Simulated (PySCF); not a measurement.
# Run report: ZrO, localise calculation

The run: localise calculation of ZrO. Method and program: revTPSS/def2-mTZVPP, RKS, dispersion D3(op), core potentials def2-svp (PySCF 2.14.0).

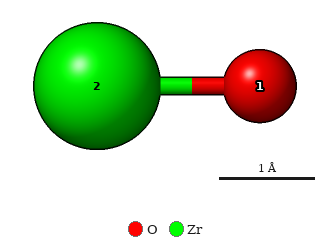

**Figure 1.** The structure as given in the input (ball-and-stick view, seen on its broad side; atoms are numbered from 1 in the order of the input). Sticks mark near contacts. Bond lengths as drawn: O–Zr 1.71 Å.

### Input file (calc.py)
```python
# ZrO
import numpy
from pyscf import gto, dft, lo

mol = gto.M(
    atom='O 0.000000 0.000000 0.000000; Zr 0.000000 0.000000 1.711600',
    verbose=3,
    max_memory=1860,
    basis='def2-mtzvpp',
    spin=0,
    charge=0,
    ecp={'Zr': 'def2-svp'},
)

mf = dft.RKS(mol)
mf.xc = 'revtpss'
mf = mf.density_fit()
mf.disp = 'd3op'
mf.max_cycle = 100
mf.kernel()
if not mf.converged:
    mf = mf.newton().run(mf.mo_coeff, mf.mo_occ)

energy = mf.e_tot
print('E(%s) = %.9f' % ('REVTPSS', energy))
occ = mf.mo_coeff[:, 1:mol.nelec[0]]
loc = lo.ibo.ibo(mol, occ)
r1 = numpy.einsum('xij,ip,jp->px', mol.intor('int1e_r'), loc, loc)
spread = numpy.einsum('ij,ip,jp->p', mol.intor('int1e_r2'), loc, loc) - (r1 ** 2).sum(1)
centres = r1 * 0.529177
print('orbital  centre (A)  spread (bohr^2)')
for i, (c, s) in enumerate(zip(centres, spread), 1):
    print('%3d %9.4f %9.4f %9.4f %9.4f' % (i, *c, s))
```

Machine: 1 thread of Intel Xeon @ 2.50GHz (Skylake/Cascade Lake), 189 GiB of memory available, shared host.

Launched with:
```bash
OMP_NUM_THREADS=1 python calc.py
```

### The program's output
```
converged SCF energy = -122.192745666383
E(REVTPSS) = -122.192745666

WARN: ECP/PP is used. MINAO is not a good reference AO basis in IAO.

 Iterative localization: IB/P4/2x2, 5 iter; Final gradient 1.23e-17
orbital  centre (A)  spread (bohr^2)
  1    0.0657    0.0828    1.7033    2.1654
  2   -0.1692   -0.0110    1.5064    2.2549
  3    0.2660   -0.2382    1.9204    1.5264
  4   -0.1624    0.1665    1.8904    2.2846
  5    0.0000    0.0000    0.0467    2.2712
  6   -0.0000   -0.0000    0.3332    4.0307
  7   -0.0000    0.0000    0.3332    4.0307
  8    0.0000    0.0000    0.3500    4.3115
  9    0.0000    0.0000    1.9429   13.1962
```

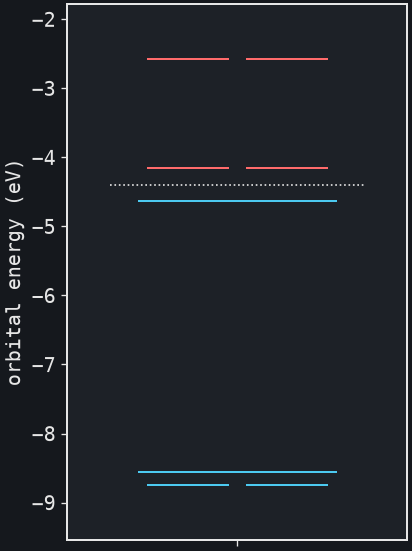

**Figure 2.** Orbital energies near the frontier; the dotted line parts filled from empty levels, and levels within 0.02 eV of each other stand side by side. Highest filled −4.63 eV, lowest empty −4.16 eV, 0.47 eV apart.

### Summary

```csv
quantity,value
outcome,converged
total energy,−122.192746 hartree
dispersion energy,0.000000 hartree
basis functions,57
HOMO,−4.63 eV
LUMO,−4.16 eV
dipole moment,2.34 D
wall time,8.4 s
peak memory,0.21 GiB
```
